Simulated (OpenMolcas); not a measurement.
**SiNH4O2: single-point calculation (part 1 of 2)**

The run: single-point calculation of SiNH4O2, multiplicity 2, SMILES N[Si](O)O. Method and program: HF/STO-3G, UHF (OpenMolcas 26.06).

A bond length was changed on purpose from its optimised value.

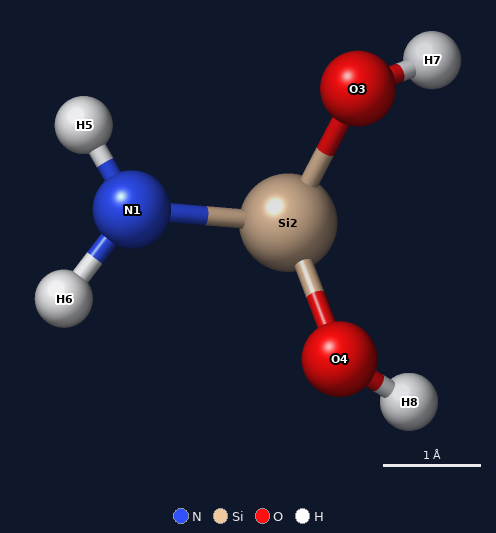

The input geometry (ball-and-stick view, seen on its broad side; atoms are numbered from 1 in the order of the input). Bond lengths as drawn: H–N 1.01 to 1.16 Å, H–O 0.96 Å, N–Si 1.70 Å and O–Si 1.65 Å.

### Input
```
* H4NO2Si Hartree-Fock
&GATEWAY
BasLib = $CurrDir
Coord = input.xyz
Basis = STO-3G
Group = NoSym
&SEWARD
&SCF
UHF
Spin = 2
Thresholds = 1e-10 1e-07 1e-07 1e-05
PrOrbitals = 1 2
```

### File input.xyz
```
8

N     -0.350194     1.236947     0.132119
Si     0.243806    -0.273653    -0.373181
O      1.789406    -0.318353     0.205419
O     -0.808694    -1.364753     0.280719
H      0.219006     2.063947     0.067919
H     -1.483600     1.467400     0.110500
H      2.398706    -0.878053    -0.278081
H     -0.881594    -2.201053    -0.181381
```

Command:
```bash
export MOLCAS_MEM=1860
pymolcas run.inp > run.log
```

### The program's output
```
--- Start Module: gateway ---

                                              &GATEWAY

                       available to each process: 1.9 GB of memory, 1 thread

 Basis Set     1 Label: N.STO-3G
 Basis set is read from library:.
 basistype.tbl is not found

 Basis Set     2 Label: SI.STO-3G
 Basis set is read from library:.
 basistype.tbl is not found

 Basis Set     3 Label: O.STO-3G
 Basis set is read from library:.
 basistype.tbl is not found

 Basis Set     4 Label: H.STO-3G
 Basis set is read from library:.
 basistype.tbl is not found

++    Symmetry information:
      ---------------------

                    Character Table for C1

                             E
                    a        1  x, y, xy, Rz, z, xz, Ry, yz, Rx, I
--

++    Basis set information:
      ----------------------

      Basis set label: N.STO-3G.........

      Electronic valence basis set:
      ------------------
      Associated Effective Charge   7.000000 au
      Associated Actual Charge      7.000000 au
      Nuclear Model: Point charge

      Shell  nPrim  nBasis  Cartesian Spherical Contaminant
         s       6       2        X
         p       3       1        X

      Basis set label: SI.STO-3G.........

      Electronic valence basis set:
      ------------------
      Associated Effective Charge  14.000000 au
      Associated Actual Charge     14.000000 au
      Nuclear Model: Point charge

      Shell  nPrim  nBasis  Cartesian Spherical Contaminant
         s       9       3        X
         p       6       2        X

      Basis set label: O.STO-3G.........

      Electronic valence basis set:
      ------------------
      Associated Effective Charge   8.000000 au
      Associated Actual Charge      8.000000 au
      Nuclear Model: Point charge

      Shell  nPrim  nBasis  Cartesian Spherical Contaminant
         s       6       2        X
         p       3       1        X

      Basis set label: H.STO-3G.........

      Electronic valence basis set:
      ------------------
      Associated Effective Charge   1.000000 au
      Associated Actual Charge      1.000000 au
      Nuclear Model: Point charge

      Shell  nPrim  nBasis  Cartesian Spherical Contaminant
         s       3       1        X
--

++    Molecular structure info:
      -------------------------

                    ************************************************
                    **** Cartesian Coordinates / bohr, angstrom ****
                    ************************************************

     Center  Label                x              y              z                     x              y              z
        1      N1              -0.661771       2.337491       0.249669             -0.350194       1.236947       0.132119
        2      SI2              0.460727      -0.517129      -0.705210              0.243806      -0.273653      -0.373181
        3      O3               3.381487      -0.601600       0.388186              1.789406      -0.318353       0.205419
        4      O4              -1.528210      -2.579009       0.530482             -0.808694      -1.364753       0.280719
        5      H5               0.413861       3.900295       0.128348              0.219006       2.063947       0.067919
        6      H6              -2.803598       2.772984       0.208815             -1.483600       1.467400       0.110500
        7      H7               4.532897      -1.659280      -0.525497              2.398706      -0.878053      -0.278081
        8      H8              -1.665971      -4.159387      -0.342760             -0.881594      -2.201053      -0.181381

                    ***************************************
                    *    InterNuclear Distances / bohr    *
                    ***************************************

               1 N1            2 SI2           3 O3            4 O4            5 H5            6 H6
    1 N1       0.000000
    2 SI2      3.212577        0.000000
    3 O3       5.000538        3.119855        0.000000
    4 O4       5.000155        3.119961        5.294858        0.000000
    5 H5       1.901068        4.495625        5.398275        6.776041        0.000000
    6 H6       2.186034        4.723992        7.048068        5.511254        3.410183        0.000000
    7 H7       6.599972        4.233129        1.810869        6.220773        6.950024        8.602810
    8 H8       6.600668        4.233232        6.218438        1.810835        8.337033        7.046716

               7 H7            8 H8
    7 H7       0.000000
    8 H8       6.686546        0.000000

                    *******************************************
                    *    InterNuclear Distances / angstrom    *
                    *******************************************

               1 N1            2 SI2           3 O3            4 O4            5 H5            6 H6
    1 N1       0.000000
    2 SI2      1.700022        0.000000
    3 O3       2.646171        1.650956        0.000000
    4 O4       2.645968        1.651012        2.801918        0.000000
    5 H5       1.006002        2.378983        2.856644        3.585727        0.000000
    6 H6       1.156800        2.499829        3.729677        2.916430        1.804591        0.000000
    7 H7       3.492555        2.240075        0.958271        3.291891        3.677794        4.552411
    8 H8       3.492923        2.240130        3.290656        0.958253        4.411768        3.728961

               7 H7            8 H8
    7 H7       0.000000
    8 H8       3.538368        0.000000

                    **************************************
                    *    Valence Bond Angles / degree    *
                    **************************************
                          Atom centers                 Phi
                      5 H5       1 N1       6 H6       112.92
--

            Nuclear Potential Energy            176.10742167 au

--- Stop Module: gateway /rc=_RC_ALL_IS_WELL_ ---

--- Start Module: seward ---

                                              &SEWARD

                       available to each process: 1.9 GB of memory, 1 thread

               SEWARD will generate:
                  Multipole Moment integrals up to order  2
                  Kinetic Energy integrals
                  Nuclear Attraction integrals (point charge)
                  One-Electron Hamiltonian integrals
                  Velocity integrals
                  Orbital angular momentum around (  0.4326  -0.4070  -0.0266 )
                  Velocity quadrupole around (  0.4326  -0.4070  -0.0266 )
                  Two-Electron Repulsion integrals

                   Integrals are discarded if absolute value <: 1.00E-14
                   Integral cutoff threshold is set to       <: 1.00E-16

            Nuclear Potential Energy            176.10742167 au

      Basis set specifications :
      Symmetry species         a
      Basis functions           28

--- Stop Module: seward /rc=_RC_ALL_IS_WELL_ ---
--- Module seward spent 1 second ---

--- Start Module: scf ---

                                                &SCF

                       available to each process: 1.9 GB of memory, 1 thread

++    Input section:
      --------------

      Header of the integral files:

      Cartesian coordinates in angstrom:
      -----------------------------------------------------
      No.  Label        X            Y            Z
      -----------------------------------------------------
       1   N1        -0.35019400   1.23694700   0.13211900
       2   SI2        0.24380600  -0.27365300  -0.37318100
       3   O3         1.78940600  -0.31835300   0.20541900
       4   O4        -0.80869400  -1.36475300   0.28071900
       5   H5         0.21900600   2.06394700   0.06791900
       6   H6        -1.48360000   1.46740000   0.11050000
       7   H7         2.39870600  -0.87805300  -0.27808100
       8   H8        -0.88159400  -2.20105300  -0.18138100
      -----------------------------------------------------
      Nuclear repulsion energy =  176.10742167
--

++    Orbital specifications:
      -----------------------

      Symmetry species               1
                                     a
      Frozen orbitals                0
      Occupied orbitals alpha       21
      Occupied orbitals beta        20
      Secondary orbitals alpha       7
      Secondary orbitals beta        8
      Deleted orbitals               0
      Total number of orbitals      28
      Number of basis functions     28
--

      Molecular charge                           0.000

++    Optimization specifications:
      ----------------------------

      SCF Algorithm: Conventional USCF
      D(i)-D(i-1) density differences are used
      Number of density matrices in core                 5
      Maximum number of NDDO SCF iterations            400
      Maximum number of HF SCF iterations              400
      Threshold for SCF energy change             1.00E-10
      Threshold for density matrix                1.00E-07
      Threshold for Fock matrix                   1.00E-07
      Threshold for linear dependence             1.00E-09
      Threshold at which DIIS is turned on        1.50E-01
      Maximum depth in the DIIS procedure                5
      Maximum depth in the BFGS Hessian update          30
      Threshold at which QNR/C2DIIS is turned on  7.50E-02
      Threshold for Norm(delta) (QNR/C2DIIS)      1.00E-05
      All orbitals punched on: UHFORB
--

      Input vectors read from INPORB
      Orbital file label: *Guess orbitals

++ Convergence information
                               UHF SCF        iterations: Energy and convergence statistics

Iter     Tot. SCF        One-elec.       Two-elec.     Energy      Max Dij or  Max Fij      DNorm      TNorm      AccCon     Time
         Energy          Energy          Energy        Change      Delta Norm                                                in Sec.
   1  -488.903593801 -1036.177146902   371.166131433   0.00E+00    4.25E-01*   1.52E-01*    9.49E+00   9.87E+01   None         0.
   2  -489.300701693 -1032.378007623   366.969884263  -3.97E-01*   6.42E-02*   4.27E-02*    2.35E+00   9.83E+01   EDIIS        0.
   3  -489.320633349 -1032.887293951   367.459238935  -1.99E-02*   3.33E-02*   1.11E-02*    4.72E-01   9.83E+01   c2DIIS       0.
   4  -489.322313144 -1032.746490356   367.316755545  -1.68E-03*   2.68E-02*   4.18E-03*    1.65E-01   9.83E+01   QNRc2DIIS    0.
   5  -489.322541416 -1032.770686032   367.340722948  -2.28E-04*   2.18E-02*   1.93E-03*    6.04E-02   9.83E+01   QNRc2DIIS    0.
   6  -489.322598244 -1032.763964913   367.333945002  -5.68E-05*   2.75E-03*   2.86E-04*    4.98E-02   9.83E+01   QNRc2DIIS    0.
   7  -489.322600508 -1032.765272689   367.335250514  -2.26E-06*   2.53E-03*   1.69E-04*    5.44E-03   9.83E+01   QNRc2DIIS    0.
   8  -489.322601351 -1032.765287044   367.335264026  -8.42E-07*   5.10E-04*   6.89E-05*    4.74E-03   9.83E+01   QNRc2DIIS    0.
   9  -489.322601428 -1032.765226999   367.335203904  -7.75E-08*   9.53E-04*   5.80E-05*    8.72E-04   9.83E+01   QNRc2DIIS    0.
  10  -489.322601522 -1032.765109684   367.335086494  -9.43E-08*   9.85E-05*   9.71E-06*    1.65E-03   9.83E+01   QNRc2DIIS    0.
  11  -489.322601525 -1032.765120829   367.335097637  -2.37E-09*   8.37E-05*   4.36E-06*    1.87E-04   9.83E+01   QNRc2DIIS    0.
  12  -489.322601526 -1032.765146549   367.335123356  -8.33E-10*   9.59E-06    1.51E-06*    1.67E-04   9.83E+01   QNRc2DIIS    0.
  13  -489.322601526 -1032.765148320   367.335125127  -2.58E-11    1.77E-05*   9.99E-07*    1.79E-05   9.83E+01   QNRc2DIIS    0.
  14  -489.322601526 -1032.765149002   367.335125809  -2.42E-11    9.60E-07    1.24E-07*    3.48E-05   9.83E+01   QNRc2DIIS    0.
  15  -489.322601526 -1032.765148931   367.335125738  -2.27E-13    1.53E-06    7.42E-08     1.93E-06   9.83E+01   QNRc2DIIS    0.

       Convergence after  15 Iterations
--

 *****************************************************************************************************************************
 *                                             SCF/KS-DFT Program, Final results                                             *
 *                                                       Final Results                                                       *
 *****************************************************************************************************************************

::    Total SCF energy                               -489.3226015256
      One-electron energy                           -1032.7651489309
      Two-electron energy                             367.3351257379
      Nuclear repulsion energy                        176.1074216674
      Kinetic energy (interpolated)                   484.5954319570
      Virial theorem                                    1.0097548785
      Total spin, S(S+1)                                0.7583538469
      Total spin, S                                     0.5041682363
      Max non-diagonal density matrix element           0.0000004828
      Max non-diagonal Fock matrix element              0.0000001127

      All orbitals with orbital energies smaller than  E(LUMO)+0.5 are printed

++    Molecular orbitals:
      -------------------

      Title: UHF orbitals (alpha)

      Molecular orbitals for symmetry species 1: a

      Basis set list:
        1 N1     1s                 11 SI2    2py                21 O4     1s
        2 N1     1s                 12 SI2    2py                22 O4     2px
        3 N1     2px                13 SI2    2pz                23 O4     2py
        4 N1     2py                14 SI2    2pz                24 O4     2pz
        5 N1     2pz                15 O3     1s                 25 H5     1s
        6 SI2    1s                 16 O3     1s                 26 H6     1s
        7 SI2    1s                 17 O3     2px                27 H7     1s
        8 SI2    1s                 18 O3     2py                28 H8     1s
        9 SI2    2px                19 O3     2pz
       10 SI2    2px                20 O4     1s

  Index Energy  Occupation Coefficients ...

    1  -67.9711    1.0000          6 SI2    1s     ( 0.994),

    2  -20.1684    1.0000         15 O3     1s     ( 0.993),

    3  -20.1675    1.0000         20 O4     1s     ( 0.993),

    4  -15.2255    1.0000          1 N1     1s     ( 0.993),

    5   -5.9636    1.0000          7 SI2    1s     ( 1.038),

    6   -3.9951    1.0000         13 SI2    2pz    ( 0.968),

    7   -3.9829    1.0000         11 SI2    2py    ( 0.947),
```

The OpenMolcas run behind this (8 atoms in its input) took 3.3 s of wall time on one thread of AMD EPYC 7R43 (Zen 3). The host was shared with other jobs, which can slow a run.
